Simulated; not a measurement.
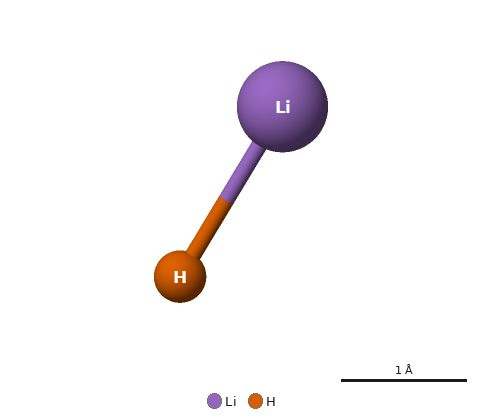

The structure as it stands in the input.

The calculation was set up as follows.

```yaml
crystal:
  periodic: [false, false, false]
  atoms:
    - {symbol: Li, position_ang: [-0.000000, -0.000000, -0.001049]}
    - {symbol: H, position_ang: [0.000000, 0.000000, 1.596749]}
basis:
  gaussian: {orbitals: def2-SVP}
hamiltonian: {xc: {name: PBE}}
md: {timestep: 1 fs, n_steps: 30, ensemble: nvt_nose_hoover, temperature: 700, initial_velocities: maxwell_boltzmann, seed: 652}
```

Command:

```sh
dft run in.yaml --threads 2 --pin off --events-out ev --progress --plain --max-ram 20480MiB --backend cpu
```

Output (its end):

```
mean field -218.69136910 eV, -8.0367595800 hartree, gradient 3.3e-5 eV, S^2 0.000000; 1 other end points of the search recorded, 0 dependent functions left out
the calculation of the forces begins
reference -218.69141552 eV, -8.0367612860 hartree; 2, 2 occupied and 12, 12 virtual orbitals, 198 factors
md step    30: t =    30.00 fs  T =    19.3 K  F+E_penalty+E_count = -218.69136910 eV  E_kin = 0.000832 eV  conserved = -218.69123088 eV  (21 SCF iters)
Total energy: -218.69141552 eV, -8.0367612860 hartree
Atom 0 at     0.000000     0.000000    -0.015183 Å, force    -0.000000    -0.000000     0.548238 eV/Å
Atom 1 at     0.000000    -0.000000     1.694064 Å, force     0.000000     0.000000    -0.548238 eV/Å
Dipole moment:     0.000000     0.000000    -1.162145 e Å
```

Self-consistency was reached.

The calculation behind this (2 atoms in its input) needed 4.5 s on 2 threads of AMD EPYC 7R13. The host was shared with other jobs. The program was a development build.
